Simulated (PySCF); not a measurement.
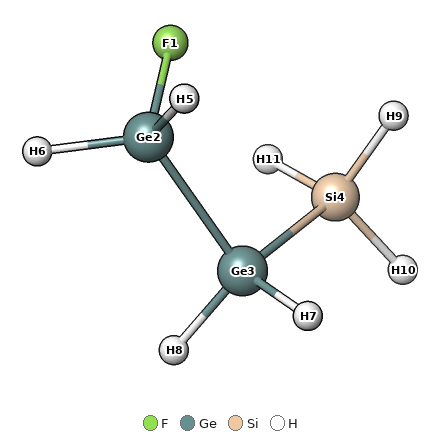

Ge₂SiH₇F, SMILES [F][GeH2][GeH2][SiH3], singlet. Vertical core-electron binding energies by ΔSCF (PBE0, pcX-2 on the ionised atom, pcseg-1 elsewhere, spin-free X2C; PySCF 2.14.0, at a PBE0-D3(BJ)/def2-SVP geometry (no frequency check)), gas phase, against the vacuum level. One atom of each kind was ionised; within a panel, areas follow the number of like atoms and 2j + 1 (2p levels are split by first-order spin-orbit coupling, an approximation), each panel is scaled alone, Gaussians of 0.8 eV full width. Only the regions named are shown. Lines closer than the width merge in the curve.

**Predict the Si 2p, Si 1s and F 1s photoelectron lines.**

| level | atoms | binding energy (eV) |
| --- | --- | --- |
| Si 2p1/2 | Si4 | 106.9 |
| Si 2p3/2 | Si4 | 106.2 |
| Si 1s | Si4 | 1844.1 |
| F 1s | F1 | 690.0 |

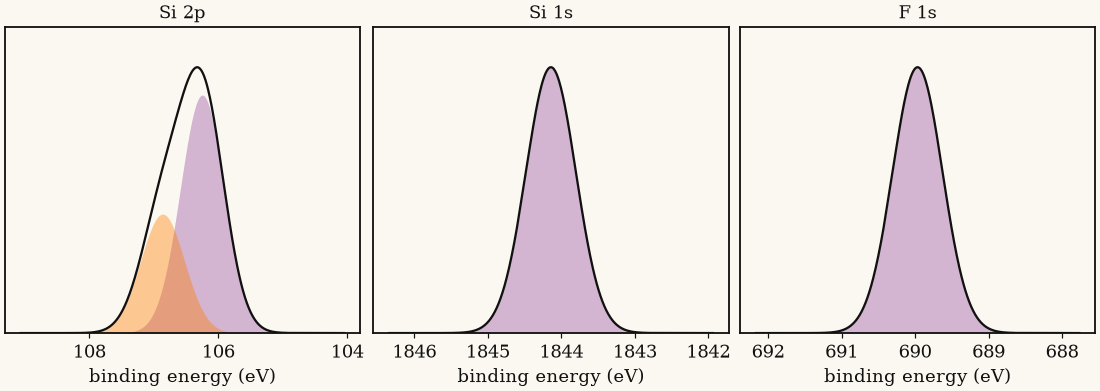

Caveats: one conformer of a flexible molecule.

The PySCF run behind this (11 atoms in its input) needed 49 s of wall time on one thread of Arm Neoverse N1, with a peak memory of 0.64 GiB. The host was shared with other jobs.
